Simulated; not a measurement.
**Simulated STM of Pt(100)-(3x1)-I, hollow site**

What would an STM show on Pt(100)-(3x1)-I, hollow site at several biases?

Method: plane-wave DFT, PBE-D3(BJ), built-in PAW, in the first sound run; inputs show where later runs differ.

### 1. Starting point

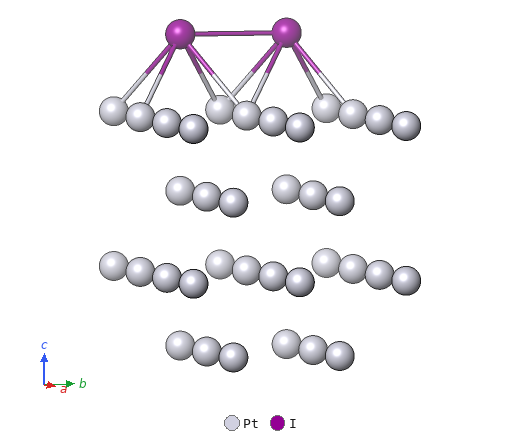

Start, viewed from the side, with the c axis up; platinum light grey, iodine purple. 1×2×1 cells are drawn. Bonds to atoms that aren't drawn are left out. Some periodic images of atoms are drawn too.

The cell holds 13 atoms: 12 Pt and 1 I. Its edges and angles: a = 8.316 Å, b = 2.772 Å, c = 24.886 Å, α = 90.0°, β = 90.0°, γ = 90.0°. Vacuum lies along c.

### 2. Relaxing the slab

The structure is relaxed first, because levels and dipoles at a surface follow the positions of the outer atoms.

The input, input.yaml:

```yaml
crystal:
  lattice:
    - [8.3155757468, 0.0, 0.0]
    - [0.0, 2.7718585823, 0.0]
    - [0.0, 0.0, 24.8858414693]
  atoms:
    - { symbol: Pt, position: [0.16666667, 0.5, 0.341559678] }
    - { symbol: Pt, position: [0.5, 0.5, 0.341559678] }
    - { symbol: Pt, position: [0.83333333, 0.5, 0.341559678] }
    - { symbol: Pt, position: [0.0, 0.0, 0.4203193214] }
    - { symbol: Pt, position: [0.33333333, 0.0, 0.4203193214] }
    - { symbol: Pt, position: [0.66666667, 0.0, 0.4203193214] }
    - { symbol: Pt, position: [0.16666667, 0.5, 0.4990789649] }
    - { symbol: Pt, position: [0.5, 0.5, 0.4990789649] }
    - { symbol: Pt, position: [0.83333333, 0.5, 0.4990789649] }
    - { symbol: Pt, position: [0.0, 0.0, 0.5778386083] }
    - { symbol: Pt, position: [0.33333333, 0.0, 0.5778386083] }
    - { symbol: Pt, position: [0.66666667, 0.0, 0.5778386083] }
    - { symbol: I, position: [0.1666666667, 0.5, 0.658440322] }
kpoints:
  mp_grid: { grid: [4, 10, 1] }
hamiltonian:
  xc: pbe
  dispersion: d3bj
scf:
  occupations: { method: fermi_dirac, width: 0.1 }
  convergence: { dr2_threshold: 1.0e-08 }
efield:
  axis: 3
  dipole_correction: true
  ramp_position: 0.97
  ramp_width: 0.06
relax:
  f_tol: 0.015
  max_steps: 90
  constraints: [{ sites: [0, 1, 2, 3, 4, 5] }]
output:
  write_potential: true
  write_density: true
  volumetric_format: npy
```

Command:

```
$ dft run input.yaml --threads 4 --pin off --max-ram 6144MiB --backend cpu --events-out ev --progress --plain --runs-dir out
```

Numbers of over 12 decimals in the logs are rounded to 6 here.

What it wrote:

```text
Engine: dft, x86_64-unknown-linux-gnu
Pseudopotentials: kind: paw
Pseudopotential: Pt, paw, valence charge 18, recommended cutoff 420 eV (normal), Pt.paw
Pseudopotential: I, paw, valence charge 17, recommended cutoff 420 eV (normal), I.paw
Functional definition: PBE
  parameter kappa = 0.804
  parameter beta = 0.066725
  exchange = pbe_x(kappa = kappa, mu = beta*pi^2/3)
  correlation = pbe_c(beta = beta)
Crystal: 13 atoms, lattice volume = 573.609 Å³
Basis set: ecut = 420 eV, 11225 PW (Γ), exchange–correlation on 120×40×360 points (8 copies of the dense FFT grid, shifted against one another)
Bands: 140, of which v1, the nominal top of the filled ones, is band 117 counted from 1 (116 counted from 0)
Symmetry: 4 space group operations
Space group: Pmm2 (ITA 25), of the structure as read, at distance tolerance 8.3e-5 Å
k-points: 18 of 40
Non-local potential: Pt, projectors of the file, l = 0: 3, l = 1: 2, l = 2: 2, l = 3: 1
Non-local potential: I, projectors of the file, l = 0: 2, l = 1: 2, l = 2: 2, l = 3: 2
PAW form: soft (Blöchl's): semilocal exchange-correlation on the pseudo side does not see the compensation charge
PAW one-centre angular grid: Pt, 590 points (default); XC on 64 Gauss nodes
PAW one-centre angular grid: I, 590 points (default); XC on 64 Gauss nodes
Initial density: superposition of atomic densities (neutral atoms: chi_scale 0, normalization atom), corrected by the library's trained network
Initial wavefunctions: pseudopotential atomic-orbital guess
Functional: x = pbe(κ = 0.804, μ = 0.219515), c = pbe(β = 0.066725)
SCF iter   1: F=—  HF=-157791.470227 eV  |F-HF|=—  |Δ(HF+E_count)|=         —  Δρ=1.39e-2  dr2=1.93e1  ethr=1.77e-3  p=0.123 e·Å  D=3.89e-2 V/Å  ΔV_dip=-0.97 eV  dr2_dipole=7.29e0  V_vac-E_F(+/−)=4.07/5.04 eV  ⟨swp⟩=7.9  Hψ=11084  notcnv=0  defer=90
efield: sawtooth ramp at fractional position 0.9700 (set: `efield.ramp_position`, or a place that a band, a saddle search or an elastic batch's reference lends), width 0.0600; the density the first Hamiltonian is built on has a dipole p = 0.123 e·Å; the dipole correction subtracts the counter field D = 3.89e-2 V/Å, which shifts the + side's vacuum level by -0.97 eV against the − side's; the planar-averaged density in the ramp window peaks in size at 2.0e-5 e/Å³
preconditioner: auto → LDOS  [metal: Δε(μ)=0.004 eV  Ē_g=7.318 eV  σ=0.100 eV  W_gap=0.01  n_scr=102 (ndim 8)  ℏωp=17.5 eV  f_vac=0.588  D(μ)=20.25/eV (n_scr^D=156)  β→1.0]
SCF iter   2: F=—  HF=-157791.223334 eV  |F-HF|=—  |Δ(HF+E_count)|=   2.47e-1  Δρ=3.81e-3  dr2=1.88e-1  ethr=1.77e-3  p=0.214 e·Å  D=6.76e-2 V/Å  ΔV_dip=-1.68 eV  dr2_dipole=1.40e-2  V_vac-E_F(+/−)=4.03/5.71 eV  ⟨swp⟩=2.1  Hψ=2995  notcnv=0  defer=147
SCF iter   3: F=—  HF=-157791.232337 eV  |F-HF|=—  |Δ(HF+E_count)|=   9.00e-3  Δρ=2.74e-3  dr2=1.32e-1  ethr=8.07e-5  p=0.191 e·Å  D=6.03e-2 V/Å  ΔV_dip=-1.50 eV  dr2_dipole=7.82e-3  V_vac-E_F(+/−)=4.01/5.51 eV  ⟨swp⟩=3.2  Hψ=4649  notcnv=0  defer=156
SCF iter   4: F=—  HF=-157791.209390 eV  |F-HF|=—  |Δ(HF+E_count)|=   2.29e-2  Δρ=4.98e-4  dr2=3.30e-3  ethr=5.65e-5  p=0.206 e·Å  D=6.51e-2 V/Å  ΔV_dip=-1.62 eV  dr2_dipole=7.05e-6  V_vac-E_F(+/−)=4.02/5.64 eV  ⟨swp⟩=2.0  Hψ=3682  notcnv=0  defer=156
SCF iter   5: F=—  HF=-157791.209005 eV  |F-HF|=—  |Δ(HF+E_count)|=   3.85e-4  Δρ=2.05e-4  dr2=5.75e-4  ethr=1.42e-6  p=0.206 e·Å  D=6.51e-2 V/Å  ΔV_dip=-1.62 eV  dr2_dipole=3.12e-6  V_vac-E_F(+/−)=4.02/5.64 eV  ⟨swp⟩=2.9  Hψ=4261  notcnv=0  defer=156
SCF iter   6: F=—  HF=-157791.209103 eV  |F-HF|=—  |Δ(HF+E_count)|=   9.84e-5  Δρ=9.72e-5  dr2=1.91e-4  ethr=2.47e-7  p=0.206 e·Å  D=6.51e-2 V/Å  ΔV_dip=-1.62 eV  dr2_dipole=6.65e-7  V_vac-E_F(+/−)=4.03/5.65 eV  ⟨swp⟩=2.2  Hψ=3403  notcnv=0  defer=156
SCF iter   7: F=—  HF=-157791.209102 eV  |F-HF|=—  |Δ(HF+E_count)|=   1.59e-6  Δρ=5.51e-5  dr2=4.20e-5  ethr=8.18e-8  p=0.207 e·Å  D=6.52e-2 V/Å  ΔV_dip=-1.62 eV  dr2_dipole=1.15e-7  V_vac-E_F(+/−)=4.03/5.65 eV  ⟨swp⟩=1.4  Hψ=2619  notcnv=0  defer=156
SCF iter   8: F=—  HF=-157791.209116 eV  |F-HF|=—  |Δ(HF+E_count)|=   1.41e-5  Δρ=2.13e-5  dr2=6.61e-6  ethr=1.80e-8  p=0.207 e·Å  D=6.53e-2 V/Å  ΔV_dip=-1.62 eV  dr2_dipole=2.78e-7  V_vac-E_F(+/−)=4.03/5.65 eV  ⟨swp⟩=2.0  Hψ=3254  notcnv=0  defer=156
SCF iter   9: F=—  HF=-157791.208589 eV  |F-HF|=—  |Δ(HF+E_count)|=   5.27e-4  Δρ=9.12e-6  dr2=1.52e-6  ethr=2.84e-9  p=0.207 e·Å  D=6.52e-2 V/Å  ΔV_dip=-1.62 eV  dr2_dipole=4.76e-9  V_vac-E_F(+/−)=4.03/5.65 eV  ⟨swp⟩=1.9  Hψ=3256  notcnv=0  defer=147
SCF iter  10: F=—  HF=-157791.208590 eV  |F-HF|=—  |Δ(HF+E_count)|=   3.19e-7  Δρ=4.00e-6  dr2=1.87e-7  ethr=6.51e-10  p=0.207 e·Å  D=6.52e-2 V/Å  ΔV_dip=-1.62 eV  dr2_dipole=1.55e-9  V_vac-E_F(+/−)=4.03/5.65 eV  ⟨swp⟩=2.0  Hψ=3317  notcnv=0  defer=147
SCF iter  11: F=—  HF=-157791.208590 eV  |F-HF|=—  |Δ(HF+E_count)|=   1.34e-7  Δρ=1.62e-6  dr2=4.66e-8  ethr=8.02e-11  p=0.207 e·Å  D=6.52e-2 V/Å  ΔV_dip=-1.62 eV  dr2_dipole=5.11e-10  V_vac-E_F(+/−)=4.03/5.65 eV  ⟨swp⟩=2.1  Hψ=3505  notcnv=0  defer=147
SCF iter  12: F=-157791.208590 eV  HF=-157791.208590 eV  |F-HF|=2.97e-8  |Δ(HF+E_count)|=   1.13e-7  Δρ=7.20e-7  dr2=6.69e-9  ethr=4.29e-12  p=0.207 e·Å  D=6.52e-2 V/Å  ΔV_dip=-1.62 eV  dr2_dipole=7.16e-11  V_vac-E_F(+/−)=4.03/5.65 eV  ⟨swp⟩=8.0  Hψ=17818  notcnv=0
SCF 1 converged in 12 iterations: F = -157791.208590 eV  dr2 = 6.69e-9
  greatest PAW one-centre occupation: 1.000 electrons in one spin orbital (limit 2), on the Pt atom at site 8 (counted from 0), in its partial waves of l = 0
relax step   1: F+E_penalty+E_count = -157791.20858995 eV  Δ(F+E_penalty+E_count) = +0.000e0 eV  max|allowed force component| = 1.175e0 eV/Å  Δτ_max = 0.0000 Å  (12 SCF iters, accepted)
Initial density: handed on by an earlier stage of this run
Initial wavefunctions: those handed on with the density
iter 1 solved again at ethr=4.98e-4 eV; its pass at ethr=3.10e-3 eV (dr2=1.16e0 eV) is discarded
SCF iter   1: F=—  HF=-157791.364215 eV  |F-HF|=—  |Δ(HF+E_count)|=         —  Δρ=7.15e-3  dr2=1.26e0  ethr=4.98e-4  p=0.207 e·Å  D=6.52e-2 V/Å  ΔV_dip=-1.62 eV  dr2_dipole=4.29e-1  V_vac-E_F(+/−)=4.04/5.67 eV  ⟨swp⟩=1.1  Hψ=9656  notcnv=0  defer=145
[...]
relax step   4: F+E_penalty+E_count = -157791.36160056 eV  Δ(F+E_penalty+E_count) = -1.288e-3 eV  max|allowed force component| = 3.638e-2 eV/Å  Δτ_max = 0.0156 Å  (9 SCF iters, accepted)
SCF iter   1: F=—  HF=-157791.363030 eV  |F-HF|=—  |Δ(HF+E_count)|=         —  Δρ=4.72e-4  dr2=8.22e-3  ethr=2.17e-5  p=0.176 e·Å  D=5.56e-2 V/Å  ΔV_dip=-1.38 eV  dr2_dipole=3.02e-3  V_vac-E_F(+/−)=4.26/5.65 eV  ⟨swp⟩=3.3  Hψ=4807  notcnv=0  defer=165
efield: sawtooth ramp at fractional position 0.9700 (set: `efield.ramp_position`, or a place that a band, a saddle search or an elastic batch's reference lends), width 0.0600; the density the first Hamiltonian is built on has a dipole p = 0.176 e·Å; the dipole correction subtracts the counter field D = 5.56e-2 V/Å, which shifts the + side's vacuum level by -1.38 eV against the − side's; the planar-averaged density in the ramp window peaks in size at 3.0e-6 e/Å³
preconditioner: auto → LDOS  [metal: Δε(μ)=0.008 eV  Ē_g=7.288 eV  σ=0.100 eV  W_gap=0.02  n_scr=102 (ndim 8)  ℏωp=17.5 eV  f_vac=0.584  D(μ)=21.15/eV (n_scr^D=156)  β→1.0]
SCF iter   2: F=—  HF=-157791.362609 eV  |F-HF|=—  |Δ(HF+E_count)|=   4.21e-4  Δρ=1.85e-4  dr2=5.77e-4  ethr=3.53e-6  p=0.174 e·Å  D=5.48e-2 V/Å  ΔV_dip=-1.36 eV  dr2_dipole=9.76e-5  V_vac-E_F(+/−)=4.28/5.64 eV  ⟨swp⟩=1.3  Hψ=2903  notcnv=0  defer=165
SCF iter   3: F=—  HF=-157791.362577 eV  |F-HF|=—  |Δ(HF+E_count)|=   3.26e-5  Δρ=1.27e-4  dr2=1.38e-4  ethr=2.48e-7  p=0.173 e·Å  D=5.46e-2 V/Å  ΔV_dip=-1.36 eV  dr2_dipole=1.45e-6  V_vac-E_F(+/−)=4.29/5.64 eV  ⟨swp⟩=2.1  Hψ=3584  notcnv=0  defer=165
SCF iter   4: F=—  HF=-157791.362547 eV  |F-HF|=—  |Δ(HF+E_count)|=   3.02e-5  Δρ=3.08e-5  dr2=2.23e-5  ethr=5.91e-8  p=0.173 e·Å  D=5.46e-2 V/Å  ΔV_dip=-1.36 eV  dr2_dipole=1.06e-6  V_vac-E_F(+/−)=4.29/5.64 eV  ⟨swp⟩=2.0  Hψ=3580  notcnv=0  defer=165
SCF iter   5: F=—  HF=-157791.362576 eV  |F-HF|=—  |Δ(HF+E_count)|=   2.94e-5  Δρ=1.62e-5  dr2=5.93e-6  ethr=9.55e-9  p=0.173 e·Å  D=5.45e-2 V/Å  ΔV_dip=-1.36 eV  dr2_dipole=2.31e-7  V_vac-E_F(+/−)=4.29/5.64 eV  ⟨swp⟩=2.2  Hψ=3619  notcnv=0  defer=165
SCF iter   6: F=—  HF=-157791.362054 eV  |F-HF|=—  |Δ(HF+E_count)|=   5.22e-4  Δρ=7.84e-6  dr2=1.21e-6  ethr=2.55e-9  p=0.173 e·Å  D=5.45e-2 V/Å  ΔV_dip=-1.36 eV  dr2_dipole=7.93e-9  V_vac-E_F(+/−)=4.29/5.64 eV  ⟨swp⟩=2.0  Hψ=3522  notcnv=0  defer=165
SCF iter   7: F=—  HF=-157791.362054 eV  |F-HF|=—  |Δ(HF+E_count)|=   2.02e-7  Δρ=4.07e-6  dr2=2.55e-7  ethr=5.18e-10  p=0.173 e·Å  D=5.45e-2 V/Å  ΔV_dip=-1.36 eV  dr2_dipole=5.40e-11  V_vac-E_F(+/−)=4.29/5.64 eV  ⟨swp⟩=1.7  Hψ=2643  notcnv=0  defer=165
SCF iter   8: F=—  HF=-157791.362054 eV  |F-HF|=—  |Δ(HF+E_count)|=   1.31e-7  Δρ=1.72e-6  dr2=4.04e-8  ethr=1.09e-10  p=0.173 e·Å  D=5.45e-2 V/Å  ΔV_dip=-1.36 eV  dr2_dipole=9.74e-13  V_vac-E_F(+/−)=4.29/5.64 eV  ⟨swp⟩=1.7  Hψ=2561  notcnv=0  defer=165
SCF iter   9: F=-157791.362054 eV  HF=-157791.362054 eV  |F-HF|=1.20e-8  |Δ(HF+E_count)|=   3.65e-8  Δρ=5.50e-7  dr2=4.61e-9  ethr=4.29e-12  p=0.173 e·Å  D=5.45e-2 V/Å  ΔV_dip=-1.36 eV  dr2_dipole=9.86e-11  V_vac-E_F(+/−)=4.29/5.64 eV  ⟨swp⟩=9.5  Hψ=16534  notcnv=0
SCF 5 converged in 9 iterations: F = -157791.362054 eV  dr2 = 4.61e-9
relax step   5: F+E_penalty+E_count = -157791.36205448 eV  Δ(F+E_penalty+E_count) = -4.539e-4 eV  max|allowed force component| = 1.187e-2 eV/Å  Δτ_max = 0.0197 Å  (9 SCF iters, accepted)
NSCF: frozen V_eff on 18 k-points
the band table was solved once a step of the walk had ended and its energy, with any forces and stress, was formed, with the checks that follow a solve (12907 applications of the Hamiltonian). They found nothing against the state; the energy, forces and stress were not computed again (output.eigenvalues in the input reference)
WARN: The output density's exchange-correlation potential varies sharply where the density is thin. Do not read a vacuum level from v_tot or v_xc, or from such a field of the output density. On a cell that repeats whose density bears no net charge and no dipole along the vacuum's axis use v_es (v_loc + v_h of the components); under efield.dipole_correction with no amplitude use v_es + v_field, which holds any externa [...]
SCF converged after 9 iterations
Free energy (F): -157791.362054 eV
Harris-Foulkes:  -157791.362054 eV  (|F-HF|=1.20e-8)
Internal energy: -157790.685957 eV  (E = F + TS)
E sigma→0 (E₀):  -157791.024006 eV
Entropy (-TS):   -0.676097 eV (-52.007 meV/atom)
Fermi energy:    4.762322 eV
Dipole field:    D = 0.054524 V/Å  (p = 0.172840 e·Å, saw-weighted, corrected)
Work function:   Φ+ = 4.2878 eV   Φ− = 5.6447 eV
Levels:          The Fermi level and band energies are counted from a zero that moves with the ramp; work functions are not
--- Per-component energies (eV) ---
  E_band       = -5921.616071
  E_kinetic    = 7840.027623
  E_local      = -394123.031504  (includes V_loc(G=0)·N_el)
  E_nonlocal   = 2311.673596
  E_hartree    = 192837.539758
  E_xc         = -3264.389211
  E_vxc        = -3755.358394  (∫ρ·V_xc dr)
  E_paw        = -118264.352349  (= ΣΔE_a)
  E_vpaw       = -3877.883626  (= ΣTr[D̂ρ^β])
  E_aug_tail   = 0.002391  (compensation charges beyond the density's cutoff)
  E_efield     = 0.004712  (sawtooth field / dipole correction)
  E_vefield    = 7.889896  (∫n·V_field dr)
  E_ewald      = 154879.018294
  E_disp       = -7.179267  (pairwise vdW)
  E_smearing   = -0.676097  (= −TS)
  E_closure    = -0.000000  (closes the sum)
  Σ components = -157791.362054   (vs F -157791.362054, Δ=0.00e0)
--- Forces (eV/Å), atoms counted from 1 ---
  atom   1  Pt     0.00000000     0.00000000     0.10583031
  atom   2  Pt    -0.00415807     0.00000000     0.08414451
  atom   3  Pt     0.00415807    -0.00000000     0.08414451
  atom   4  Pt     0.03527862    -0.00000000    -0.12347595
  atom   5  Pt    -0.03527862     0.00000000    -0.12347595
  atom   6  Pt     0.00000000    -0.00000000    -0.02223958
  atom   7  Pt     0.00000000     0.00000000    -0.01186581
  atom   8  Pt     0.00258541     0.00000000     0.00370631
  atom   9  Pt    -0.00258541    -0.00000000     0.00370631
  atom  10  Pt    -0.00457001     0.00000000    -0.00279007
  atom  11  Pt     0.00457001    -0.00000000    -0.00279007
  atom  12  Pt    -0.00000000     0.00000000    -0.00294170
  atom  13  I      0.00000000     0.00000000     0.00805651
  max |Σ_I F_I| component: 9.32e-6 eV/Å
--- Band table (eV; the first three rows and the last of 18) ---
  k-point 0: bands = [... 113 lower, 4.2117, 4.2471, 4.5938, 4.6721, 4.6975, 4.7839, 4.8165, 4.8727, ... 19 higher]
  k-point 1: bands = [... 113 lower, 4.1933, 4.3113, 4.3986, 4.6020, 4.6196, 4.6826, 4.7279, 4.7836, ... 19 higher]
  k-point 2: bands = [... 113 lower, 4.1558, 4.1652, 4.1971, 4.2904, 4.7129, 4.7492, 4.8093, 4.9286, ... 19 higher]
  k-point 17: bands = [... 113 lower, 5.2491, 5.2622, 5.7421, 5.8502, 6.9993, 7.0177, 7.0286, 7.2113, ... 19 higher]
--- Relaxed structure (5 steps of the walk, 5 accepted, 0 SCFs on fresh bases) ---
  F+E_penalty+E_count = -157791.36205448 eV   max|allowed force component| = 1.187e-2 eV/Å
  atoms:
    - { symbol: Pt, position: [0.166667, 0.5, 0.341560] }
    - { symbol: Pt, position: [0.500000, 0.5, 0.341560] }
    - { symbol: Pt, position: [0.833333, 0.5, 0.341560] }
    - { symbol: Pt, position: [1.6666666615193182e-9, 0.0, 0.4203193214] }
    - { symbol: Pt, position: [0.333333, 0.0, 0.4203193214] }
    - { symbol: Pt, position: [0.666667, 0.0, 0.4203193214] }
    - { symbol: Pt, position: [0.166667, 0.5, 0.499586] }
    - { symbol: Pt, position: [0.499578, 0.5, 0.499099] }
    - { symbol: Pt, position: [0.833755, 0.5, 0.499099] }
    - { symbol: Pt, position: [-0.00833661, 1.3883239581577106e-18, 0.578875] }
    - { symbol: Pt, position: [0.341670, -1.388323958157702e-18, 0.578875] }
    - { symbol: Pt, position: [0.666667, 0, 0.577895] }
    - { symbol: I, position: [0.166667, 0.5, 0.667589] }
```

Elapsed: 2.6 min, on 4 threads of Intel Xeon Platinum 8223CL at 3.00GHz (Skylake/Cascade Lake), shared host; peak memory 2.3 GiB.

The steps of the relaxation:

```
step  energy less that of the first step (eV)  largest force component (eV/Å)
   1                                   0.0000                          1.1753
   2                                  -0.1021                          0.7875
   3                                  -0.1517                          0.0909
   4                                  -0.1530                          0.0364
   5                                  -0.1535                          0.0119
```

Forces are held to the 4 operations that the run works with; a distortion that breaks them can't arise in this run.

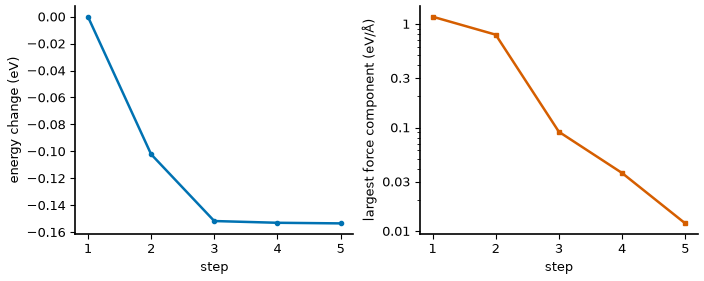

Energy and largest force along the relaxation.

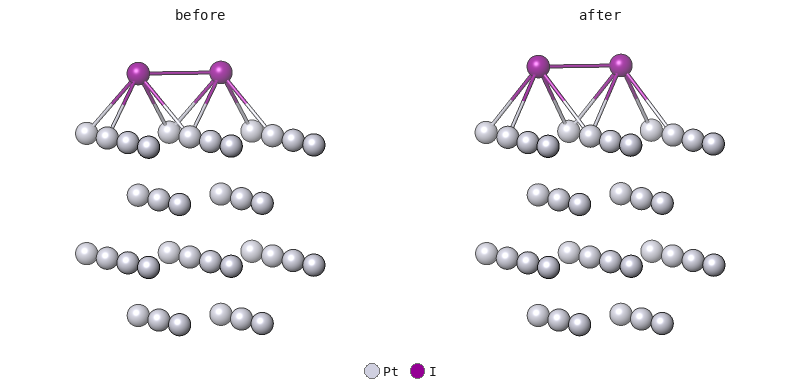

The structure before and after the relaxation, drawn at the same scale. Bonds to atoms that aren't drawn are left out.

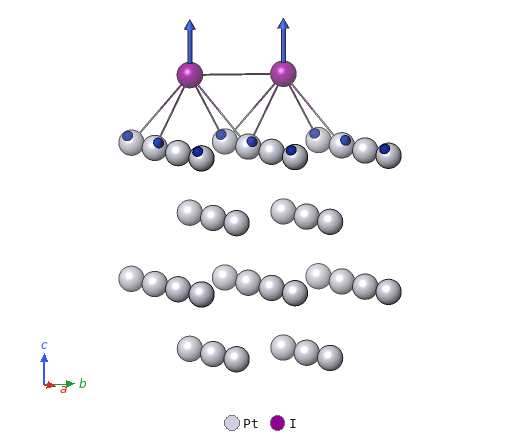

Displacements in the relaxation, exaggerated; the longest in the cell stands for 0.23 Å. Bonds to atoms that aren't drawn are left out. 1×2×1 cells are drawn. Some periodic images of atoms are drawn too.

The atoms that moved most (Å):

```
atom      dx     dy     dz  length
 I13   0.000  0.000  0.228   0.228
Pt11   0.069  0.000  0.026   0.074
Pt10  -0.069  0.000  0.026   0.074
 Pt7   0.000  0.000  0.013   0.013
```

The relaxed structure:

```cif
data_structure
_symmetry_space_group_name_H-M 'P 1'
_symmetry_Int_Tables_number 1
_cell_length_a 8.3156
_cell_length_b 2.7719
_cell_length_c 24.8858
_cell_angle_alpha 90.000
_cell_angle_beta 90.000
_cell_angle_gamma 90.000
_cell_volume 573.61
loop_
_atom_site_label
_atom_site_type_symbol
_atom_site_fract_x
_atom_site_fract_y
_atom_site_fract_z
_atom_site_occupancy
Pt1 Pt 0.16667 0.50000 0.34156 1
Pt2 Pt 0.50000 0.50000 0.34156 1
Pt3 Pt 0.83333 0.50000 0.34156 1
Pt4 Pt 0.00000 0.00000 0.42032 1
Pt5 Pt 0.33333 0.00000 0.42032 1
Pt6 Pt 0.66667 0.00000 0.42032 1
Pt7 Pt 0.16667 0.50000 0.49959 1
Pt8 Pt 0.49958 0.50000 0.49910 1
Pt9 Pt 0.83376 0.50000 0.49910 1
Pt10 Pt 0.99166 0.00000 0.57887 1
Pt11 Pt 0.34167 0.00000 0.57887 1
Pt12 Pt 0.66667 0.00000 0.57790 1
I13 I 0.16667 0.50000 0.66759 1
```

This step gave:

```yaml
energy_at_zero_smearing: -157791.0240 eV
work_function_upper_face: 4.288 eV
work_function_lower_face: 5.645 eV
dipole_along_the_normal: 0.1728 e·Å
step_between_the_vacuum_levels: -1.357 eV
```

The relaxation took 5 steps and lowered the energy by 0.15 eV; the largest force on the free atoms ends at 0.012 eV/Å.

The work function of the upper face is 4.29 eV.

[end of part 1 of 3]

[Logs are printed without paths, hosts, clocks, repeated set-up lines and the standing remarks that a program may print on its own settings, such as how far it seeks lower states.]

[Hosts, paths, dates, database ids (printed as entryN), source tags and the programs' standing remarks are cut or masked in the printed files.]
